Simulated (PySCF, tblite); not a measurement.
# C₂H₅FSe: a rotation path, then NMR shifts and spin-spin couplings on frames, part 2 of 2

tblite 0.8.0 and PySCF 2.14.0. Atoms count from 0. The steps go on from the part before.

## 8. Spin-spin couplings: image 5, B3LYP/pcSseg-1+pcJ-1

Job settings and geometry (Å):

```
{"job": {"kind": "j", "xc": "B3LYP", "basis": "pcJ-1"}, "charge": 0, "multiplicity": 1}
C     -1.481800    -0.015400    -0.051900
Se     0.004300     0.145900    -1.313500
C      1.436400     0.060400     0.047800
F      2.478100    -0.668900    -0.414700
H     -1.514900     0.859100     0.592200
H     -1.356500    -0.923300     0.533900
H     -2.395400    -0.076900    -0.636700
H      1.806600     1.062800     0.282100
H      1.036700    -0.437700     0.935600
```

Level: B3LYP/pcJ-1 Se:pcSseg-1 indirect spin-spin coupling, non-relativistic, gas phase.

The log of the run:

```text
coarse grid: 35352 points
cycle   1  E = -2580.3403435911  dE = -8.092e-01  |g| = 8.417e-01  |ddm| = 2.470e+00
cycle   2  E = -2580.2980358534  dE =  4.231e-02  |g| = 8.518e-01  |ddm| = 7.104e-01
cycle   3  E = -2580.3845059144  dE = -8.647e-02  |g| = 2.290e-01  |ddm| = 5.288e-01
cycle   4  E = -2580.3924673670  dE = -7.961e-03  |g| = 3.795e-02  |ddm| = 1.311e-01
cycle   5  E = -2580.3925940336  dE = -1.267e-04  |g| = 1.035e-02  |ddm| = 2.498e-02
cycle   6  E = -2580.3926184503  dE = -2.442e-05  |g| = 2.084e-03  |ddm| = 1.304e-02
cycle   7  E = -2580.3926196775  dE = -1.227e-06  |g| = 3.834e-04  |ddm| = 2.226e-03
final grid: 73960 points
cycle   8  E = -2580.3926265979  dE = -1.008e-08  |g| = 4.242e-04  |ddm| = 9.166e-04
cycle   9  E = -2580.3926265738  dE =  2.410e-08  |g| = 5.176e-04  |ddm| = 7.111e-04
cycle  10  E = -2580.3926266354  dE = -6.164e-08  |g| = 7.910e-05  |ddm| = 3.989e-04
cycle  11  E = -2580.3926266365  dE = -1.065e-09  |g| = 5.560e-06  |ddm| = 6.840e-05
cycle  12  E = -2580.3926266365  dE = -9.095e-13  |g| = 2.773e-06  |ddm| = 7.457e-06
converged SCF energy = -2580.3926266365

Indirect spin-spin couplings (Hz)
  i      j    bonds     total        FC       PSO       DSO        SD
  0 C    2 C    2      0.560     0.688    -0.095     0.010    -0.043
  0 C    3 F    3      2.292     3.448    -0.837    -0.396     0.076
  0 C    4 H    1    151.233   149.046     0.837     0.950     0.399
  0 C    5 H    1    148.839   146.667     0.820     0.966     0.386
  0 C    6 H    1    147.955   145.793     0.833     0.942     0.386
  0 C    7 H    3      0.641     0.755     0.148    -0.220    -0.042
  0 C    8 H    3      5.032     4.917    -0.187     0.363    -0.061
  2 C    3 F    1   -289.199  -311.587     7.089     0.933    14.366
  2 C    4 H    3      0.787     0.738    -0.067     0.150    -0.034
  2 C    5 H    3      4.474     4.510    -0.214     0.212    -0.035
  2 C    6 H    3     12.556    12.816     0.290    -0.540    -0.010
  2 C    7 H    1    176.753   175.384    -0.383     1.338     0.415
  2 C    8 H    1    167.983   166.639    -0.430     1.387     0.388
  3 F    4 H    4     -0.784    -0.001     0.689    -1.347    -0.125
  3 F    5 H    4      1.851     1.845     0.889    -0.588    -0.295
  3 F    6 H    4      3.036     3.603     1.221    -1.869     0.081
  3 F    7 H    2     59.192    54.262     8.824    -0.837    -3.057
  3 F    8 H    2     49.228    43.807     8.969    -0.763    -2.784
  4 H    5 H    2     -7.364    -8.596     3.048    -2.085     0.268
  4 H    6 H    2    -12.130   -13.391     3.033    -2.065     0.294
  4 H    7 H    4      0.566     0.421    -0.263     0.394     0.014
  4 H    8 H    4      0.150    -0.283    -0.664     1.079     0.019
  5 H    6 H    2    -12.660   -13.907     2.994    -2.027     0.281
  5 H    7 H    4     -0.461    -0.227     0.798    -1.009    -0.022
  5 H    8 H    4      0.757    -0.011    -1.799     2.560     0.007
  6 H    7 H    4     -0.174     0.551     1.264    -1.976    -0.013
  6 H    8 H    4     -0.445    -0.208     1.086    -1.322    -0.002
  7 H    8 H    2     -3.880    -5.120     2.497    -1.585     0.327
```

Run time: 35 s. Hardware: 1 thread, shared host.

This run: J(C2,F3) -289.2 Hz, J(C2,H7) 172.4 Hz, J(C0,H4) 149.3 Hz (means over like pairs).

## 9. Nuclear shieldings: image 6, PBE0/pcSseg-1

Job settings and geometry (Å):

```
{"job": {"kind": "nmr", "xc": "PBE0", "basis": "pcSseg-1", "pop": false}, "charge": 0, "multiplicity": 1}
C     -1.479600     0.017900    -0.051200
Se     0.005500     0.014500    -1.321700
C      1.429400     0.015500     0.050900
F      2.564300    -0.503800    -0.468600
H     -1.484800     0.947000     0.511600
H     -1.382700    -0.835900     0.615800
H     -2.395400    -0.068100    -0.629000
H      1.645100     1.036300     0.382000
H      1.111600    -0.617400     0.885100
```

Method: GIAO PBE0/pcSseg-1 NMR shielding, non-relativistic, gas phase.

The log of the run:

```text
coarse grid: 35352 points
cycle   1  E = -2579.8001006508  dE = -7.850e-01  |g| = 7.817e-01  |ddm| = 2.668e+00
cycle   2  E = -2579.7752406116  dE =  2.486e-02  |g| = 7.251e-01  |ddm| = 6.180e-01
cycle   3  E = -2579.8390432280  dE = -6.380e-02  |g| = 1.956e-01  |ddm| = 4.443e-01
cycle   4  E = -2579.8450350159  dE = -5.992e-03  |g| = 3.218e-02  |ddm| = 1.080e-01
cycle   5  E = -2579.8451227941  dE = -8.778e-05  |g| = 7.068e-03  |ddm| = 2.036e-02
cycle   6  E = -2579.8451333334  dE = -1.054e-05  |g| = 1.687e-03  |ddm| = 9.718e-03
cycle   7  E = -2579.8451341319  dE = -7.985e-07  |g| = 3.484e-04  |ddm| = 1.815e-03
final grid: 73960 points
cycle   8  E = -2579.8451343503  dE = -6.873e-09  |g| = 3.482e-04  |ddm| = 7.107e-04
cycle   9  E = -2579.8451343408  dE =  9.515e-09  |g| = 3.893e-04  |ddm| = 5.451e-04
cycle  10  E = -2579.8451343761  dE = -3.537e-08  |g| = 5.353e-05  |ddm| = 2.930e-04
cycle  11  E = -2579.8451343767  dE = -5.298e-10  |g| = 3.486e-06  |ddm| = 4.741e-05
converged SCF energy = -2579.8451343767

GIAO shielding tensors (ppm)
atom      isotropic    diamagn.    paramagn.     s11        s22        s33       span
  0 C      173.924     248.060     -74.136    157.106    174.875    189.792     32.685
  1 Se    1653.611    2997.643   -1344.033   1233.829   1498.388   2228.615    994.786
  2 C       93.448     242.488    -149.040     39.514     88.278    152.552    113.038
  3 F      405.454     467.843     -62.389    348.678    392.379    475.304    126.627
  4 H       29.694      29.636       0.058     23.189     27.298     38.595     15.407
  5 H       29.735      29.667       0.068     23.672     27.555     37.979     14.307
  6 H       29.945      28.495       1.450     24.446     26.586     38.802     14.357
  7 H       25.307      28.263      -2.956     19.441     26.354     30.127     10.686
  8 H       26.136      29.136      -3.000     20.579     27.414     30.414      9.835
```

It took 6.9 s on 1 thread, shared host.

Key values: δ C2 93.5, C0 13.0, Se1 105, F3 -234.5, H7 6.41, H8 5.58 ppm.

## 10. Indirect couplings: image 6, B3LYP/pcSseg-1+pcJ-1

The job, as its differences from that of step 9:

```diff
@@ -1,2 +1,2 @@
-{"job": {"kind": "nmr", "xc": "PBE0", "basis": "pcSseg-1", "pop": false}, "charge": 0, "multiplicity": 1}
+{"job": {"kind": "j", "xc": "B3LYP", "basis": "pcJ-1"}, "charge": 0, "multiplicity": 1}
 C     -1.479600     0.017900    -0.051200
```

With the program's defaults for keys left out, this is: B3LYP/pcJ-1 Se:pcSseg-1 indirect spin-spin coupling, non-relativistic, gas phase.

The log of the run:

```text
coarse grid: 35352 points
cycle   1  E = -2580.3404899823  dE = -8.070e-01  |g| = 8.390e-01  |ddm| = 2.468e+00
cycle   2  E = -2580.3003140358  dE =  4.018e-02  |g| = 8.408e-01  |ddm| = 7.053e-01
cycle   3  E = -2580.3841892655  dE = -8.388e-02  |g| = 2.282e-01  |ddm| = 5.199e-01
cycle   4  E = -2580.3920561809  dE = -7.867e-03  |g| = 3.871e-02  |ddm| = 1.289e-01
cycle   5  E = -2580.3921905038  dE = -1.343e-04  |g| = 1.068e-02  |ddm| = 2.615e-02
cycle   6  E = -2580.3922170821  dE = -2.658e-05  |g| = 2.006e-03  |ddm| = 1.328e-02
cycle   7  E = -2580.3922182124  dE = -1.130e-06  |g| = 3.706e-04  |ddm| = 2.108e-03
final grid: 73960 points
cycle   8  E = -2580.3921919124  dE = -6.823e-09  |g| = 3.944e-04  |ddm| = 7.665e-04
cycle   9  E = -2580.3921918899  dE =  2.242e-08  |g| = 4.907e-04  |ddm| = 6.517e-04
cycle  10  E = -2580.3921919447  dE = -5.476e-08  |g| = 7.481e-05  |ddm| = 3.599e-04
cycle  11  E = -2580.3921919456  dE = -9.122e-10  |g| = 5.022e-06  |ddm| = 6.228e-05
converged SCF energy = -2580.3921919456

Indirect spin-spin couplings (Hz)
  i      j    bonds     total        FC       PSO       DSO        SD
  0 C    2 C    2      0.828     0.971    -0.111     0.014    -0.045
  0 C    3 F    3      4.814     6.247    -1.136    -0.443     0.146
  0 C    4 H    1    150.677   148.475     0.853     0.952     0.398
  0 C    5 H    1    148.275   146.079     0.846     0.967     0.384
  0 C    6 H    1    148.591   146.418     0.840     0.945     0.387
  0 C    7 H    3     -0.201    -0.146     0.080    -0.094    -0.041
  0 C    8 H    3      3.349     3.255    -0.140     0.287    -0.053
  2 C    3 F    1   -285.892  -309.491     8.065     0.935    14.600
  2 C    4 H    3      1.011     0.934    -0.055     0.161    -0.028
  2 C    5 H    3      3.997     3.979    -0.172     0.226    -0.037
  2 C    6 H    3     12.800    13.018     0.322    -0.536    -0.005
  2 C    7 H    1    175.201   173.850    -0.405     1.344     0.412
  2 C    8 H    1    168.621   167.287    -0.438     1.380     0.392
  3 F    4 H    4     -2.062    -1.182     0.582    -1.356    -0.107
  3 F    6 H    4      4.094     4.761     1.152    -1.961     0.143
  3 F    7 H    2     56.229    50.862     9.198    -0.833    -2.997
  3 F    8 H    2     49.153    43.405     9.306    -0.783    -2.776
  4 H    5 H    2     -7.505    -8.739     3.043    -2.079     0.269
  4 H    6 H    2    -12.197   -13.457     3.036    -2.068     0.291
  4 H    7 H    4      0.758     0.451    -0.611     0.894     0.023
  4 H    8 H    4      0.169    -0.131    -0.300     0.588     0.012
  5 H    6 H    2    -12.695   -13.944     2.997    -2.027     0.280
  5 H    7 H    4     -0.258    -0.160     0.547    -0.628    -0.017
  5 H    8 H    4      0.939     0.186    -1.736     2.475     0.014
  6 H    7 H    4     -0.732    -0.112     1.208    -1.813    -0.015
  6 H    8 H    4     -0.595    -0.303     1.066    -1.351    -0.006
  7 H    8 H    2     -2.592    -3.836     2.487    -1.580     0.337
```

Run time: 45 s. Hardware: 1 thread, shared host.

This run: J(C2,F3) -285.9 Hz, J(C2,H7) 171.9 Hz, J(C0,H4) 149.2 Hz (means over like pairs).

## 11. Nuclear shieldings: image 8, PBE0/pcSseg-1

Job settings and geometry (Å):

```
{"job": {"kind": "nmr", "xc": "PBE0", "basis": "pcSseg-1", "pop": false}, "charge": 0, "multiplicity": 1}
C     -1.463000     0.075100    -0.056700
Se    -0.001600    -0.231500    -1.316700
C      1.409600    -0.071900     0.059000
F      2.626000    -0.161100    -0.521100
H     -1.388900     1.080600     0.350500
H     -1.413500    -0.665400     0.738000
H     -2.393200    -0.033200    -0.605500
H      1.328700     0.904800     0.548400
H      1.309400    -0.891300     0.779000
```

With the program's defaults for keys left out, this is: GIAO PBE0/pcSseg-1 NMR shielding, non-relativistic, gas phase.

The log of the run:

```text
coarse grid: 35352 points
cycle   1  E = -2579.8002066843  dE = -7.829e-01  |g| = 7.797e-01  |ddm| = 2.667e+00
cycle   2  E = -2579.7763528822  dE =  2.385e-02  |g| = 7.181e-01  |ddm| = 6.164e-01
cycle   3  E = -2579.8388255551  dE = -6.247e-02  |g| = 1.955e-01  |ddm| = 4.404e-01
cycle   4  E = -2579.8448003570  dE = -5.975e-03  |g| = 3.246e-02  |ddm| = 1.073e-01
cycle   5  E = -2579.8448901184  dE = -8.976e-05  |g| = 7.200e-03  |ddm| = 2.076e-02
cycle   6  E = -2579.8449012741  dE = -1.116e-05  |g| = 1.678e-03  |ddm| = 9.797e-03
cycle   7  E = -2579.8449020612  dE = -7.871e-07  |g| = 3.505e-04  |ddm| = 1.763e-03
final grid: 73960 points
cycle   8  E = -2579.8449120045  dE = -5.503e-09  |g| = 3.742e-04  |ddm| = 7.366e-04
cycle   9  E = -2579.8449119906  dE =  1.385e-08  |g| = 4.327e-04  |ddm| = 5.913e-04
cycle  10  E = -2579.8449120346  dE = -4.402e-08  |g| = 5.837e-05  |ddm| = 3.214e-04
cycle  11  E = -2579.8449120353  dE = -6.025e-10  |g| = 3.653e-06  |ddm| = 5.169e-05
converged SCF energy = -2579.8449120353

GIAO shielding tensors (ppm)
atom      isotropic    diamagn.    paramagn.     s11        s22        s33       span
  0 C      175.939     248.201     -72.262    163.350    173.366    191.101     27.750
  1 Se    1669.690    2997.727   -1328.037   1303.978   1464.477   2240.613    936.635
  2 C       95.201     242.634    -147.432     41.106     87.407    157.092    115.986
  3 F      411.826     467.361     -55.535    364.312    397.335    473.831    109.519
  4 H       29.757      29.626       0.131     23.377     27.388     38.504     15.127
  5 H       29.918      29.781       0.137     23.657     27.477     38.619     14.961
  6 H       29.978      28.507       1.470     24.493     26.633     38.807     14.314
  7 H       25.806      28.773      -2.967     20.423     26.615     30.382      9.959
  8 H       25.673      28.625      -2.953     20.303     26.396     30.318     10.015
```

Run time: 6.5 s. Hardware: 1 thread, shared host.

This run: δ C2 91.7, C0 11.0, Se1 89, F3 -240.9, H8 6.04, H7 5.91 ppm.

## 12. Indirect couplings: image 8, B3LYP/pcSseg-1+pcJ-1

The job, as its differences from that of step 11:

```diff
@@ -1,2 +1,2 @@
-{"job": {"kind": "nmr", "xc": "PBE0", "basis": "pcSseg-1", "pop": false}, "charge": 0, "multiplicity": 1}
+{"job": {"kind": "j", "xc": "B3LYP", "basis": "pcJ-1"}, "charge": 0, "multiplicity": 1}
 C     -1.463000     0.075100    -0.056700
```

Method: B3LYP/pcJ-1 Se:pcSseg-1 indirect spin-spin coupling, non-relativistic, gas phase.

The log of the run:

```text
coarse grid: 35352 points
cycle   1  E = -2580.3406511765  dE = -8.050e-01  |g| = 8.368e-01  |ddm| = 2.467e+00
cycle   2  E = -2580.3020951113  dE =  3.856e-02  |g| = 8.322e-01  |ddm| = 7.024e-01
cycle   3  E = -2580.3839778570  dE = -8.188e-02  |g| = 2.276e-01  |ddm| = 5.139e-01
cycle   4  E = -2580.3917711791  dE = -7.793e-03  |g| = 3.906e-02  |ddm| = 1.274e-01
cycle   5  E = -2580.3919090814  dE = -1.379e-04  |g| = 1.083e-02  |ddm| = 2.661e-02
cycle   6  E = -2580.3919367638  dE = -2.768e-05  |g| = 1.979e-03  |ddm| = 1.335e-02
cycle   7  E = -2580.3919378558  dE = -1.092e-06  |g| = 3.798e-04  |ddm| = 2.043e-03
final grid: 73960 points
cycle   8  E = -2580.3919408019  dE =  4.275e-11  |g| = 4.589e-04  |ddm| = 8.463e-04
cycle   9  E = -2580.3919407620  dE =  3.994e-08  |g| = 6.057e-04  |ddm| = 7.760e-04
cycle  10  E = -2580.3919408474  dE = -8.545e-08  |g| = 8.182e-05  |ddm| = 4.445e-04
cycle  11  E = -2580.3919408485  dE = -1.088e-09  |g| = 5.061e-06  |ddm| = 7.058e-05
cycle  12  E = -2580.3919408485  dE = -2.728e-12  |g| = 1.855e-06  |ddm| = 6.984e-06
converged SCF energy = -2580.3919408485

Indirect spin-spin couplings (Hz)
  i      j    bonds     total        FC       PSO       DSO        SD
  0 C    2 C    2      1.231     1.360    -0.113     0.023    -0.038
  0 C    3 F    3      6.862     8.494    -1.326    -0.464     0.158
  0 C    4 H    1    149.285   147.072     0.862     0.961     0.389
  0 C    5 H    1    148.634   146.406     0.873     0.967     0.388
  0 C    6 H    1    149.554   147.378     0.837     0.947     0.393
  0 C    7 H    3      1.023     0.962    -0.055     0.162    -0.046
  0 C    8 H    3      0.384     0.350    -0.023     0.097    -0.041
  2 C    3 F    1   -285.093  -309.002     8.370     0.936    14.604
  2 C    4 H    3      1.978     1.913    -0.090     0.188    -0.032
  2 C    5 H    3      2.977     2.855    -0.105     0.256    -0.028
  2 C    6 H    3     13.144    13.320     0.355    -0.525    -0.006
  2 C    7 H    1    171.489   170.153    -0.434     1.368     0.402
  2 C    8 H    1    172.289   170.950    -0.429     1.365     0.403
  3 F    4 H    4     -2.105    -1.515     0.668    -1.164    -0.094
  3 F    5 H    4     -2.481    -1.821     0.594    -1.178    -0.077
  3 F    6 H    4      5.866     6.570     1.121    -2.026     0.202
  3 F    7 H    2     51.070    45.221     9.478    -0.819    -2.810
  3 F    8 H    2     52.104    46.327     9.456    -0.821    -2.858
  4 H    5 H    2     -7.580    -8.819     3.027    -2.058     0.270
  4 H    6 H    2    -12.288   -13.541     3.024    -2.057     0.285
  4 H    7 H    4      0.973     0.373    -1.298     1.872     0.026
  5 H    6 H    2    -12.560   -13.811     3.019    -2.048     0.280
  5 H    8 H    4      1.003     0.396    -1.290     1.870     0.029
  6 H    7 H    4     -0.890    -0.492     1.141    -1.527    -0.012
  6 H    8 H    4     -0.933    -0.498     1.086    -1.505    -0.016
  7 H    8 H    2     -1.533    -2.788     2.477    -1.564     0.341
```

It took 43 s on 1 thread, shared host.

Key values: J(C2,F3) -285.1 Hz, J(C2,H7) 171.9 Hz, J(C0,H4) 149.2 Hz (means over like pairs).

## 13. Side by side: NMR shifts

Shifts (ppm) of some atoms, chosen among heavy atoms and hydrogens apart, with basis size and wall time:

```csv
frame,C2,C0,H8,H7,H5,Se1,F3,functions,time
image 0,94.1,12.9,6.07,5.91,2.63,202,-231.7,117,6.9 s
image 2,98.4,16.7,5.70,6.24,2.62,205,-220.4,117,6.5 s
image 5,95.6,15.0,5.47,6.55,2.16,131,-226.4,117,6.7 s
image 6,93.5,13.0,5.58,6.41,1.98,105,-234.5,117,6.9 s
image 8,91.7,11.0,6.04,5.91,1.80,89,-240.9,117,6.5 s
```

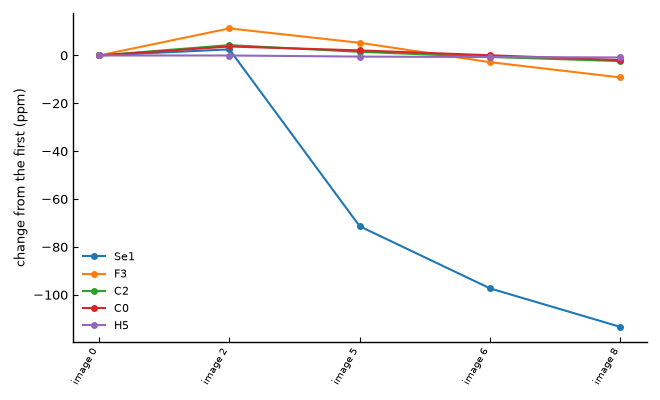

How five of the tabulated atoms move from run to run.

## 14. Run by run: spin-spin couplings

Couplings (Hz), each a mean over the pairs like the one named, with basis size and wall time:

```csv
frame,C2–F3,C2–H7,C0–H4,F3–H7,H4–H5,H7–H8,C0–H7,functions,time
image 0,-296.3,174.0,150.0,56.6,-10.8,-6.2,4.5,172,30 s
image 2,-296.4,173.4,149.7,56.9,-10.7,-7.1,5.8,172,31 s
image 5,-289.2,172.4,149.3,54.2,-10.7,-3.9,2.8,172,35 s
image 6,-285.9,171.9,149.2,52.7,-10.8,-2.6,1.6,172,45 s
image 8,-285.1,171.9,149.2,51.6,-10.8,-1.5,0.7,172,43 s
```

## 15. Outcome

What follows sums up all 2 parts.

| quantity | value |
| --- | --- |
| barrier | 0.095 eV (2.2 kcal/mol) at image 5 |
| end to end (GFN2-xTB) | 0.086 eV |
| ¹³C shifts against TMS (PBE0/pcSseg-1, image 0) | 94.1, 12.9 ppm |
| ¹H shifts against TMS (PBE0/pcSseg-1, image 0) | 6.07, 5.91, 2.63, 2.25, 1.76 ppm |
| ⁷⁷Se shifts against Me2Se (PBE0/pcSseg-1, image 0) | 202 ppm |
| ¹⁹F shifts against CFCl3 (PBE0/pcSseg-1, image 0) | -231.7 ppm |
| largest coupling of the table (B3LYP/pcSseg-1+pcJ-1, image 0) | ¹J(C,F) C2–F3, -296.3 Hz |
| range of the shift of Se1 | 89 to 205 ppm |
| range of J(C2,F3), mean over like pairs | -296.4 to -285.1 Hz |

**Reading.** Along the band the dihedral turns by 120°, and the top (dihedral 141°) lies 2.2 kcal/mol above the start (GFN2-xTB, rough), so at room temperature this motion is fast. The top was not checked by a frequency run. Shifts at one fixed geometry are not the observed spectrum, which averages over the motion. In the first frame run (image 0): The widest tensor belongs to Se1: span 1001 ppm, with a paramagnetic part of -1442 ppm. Of the pairs tabulated at B3LYP/pcSseg-1+pcJ-1, C2–F3 couples most strongly (-296.3 Hz; Fermi contact -318.5 Hz). Across the 5 runs the shift of Se1 moves most, between 89 (image 8) and 205 ppm (image 2). The coupling C2–F3, as a mean over pairs of its kind, runs from -296.4 Hz (image 2) to -285.1 Hz (image 8). Spin-orbit coupling is left out, which matters for shieldings and couplings at and beside the heavy atoms.
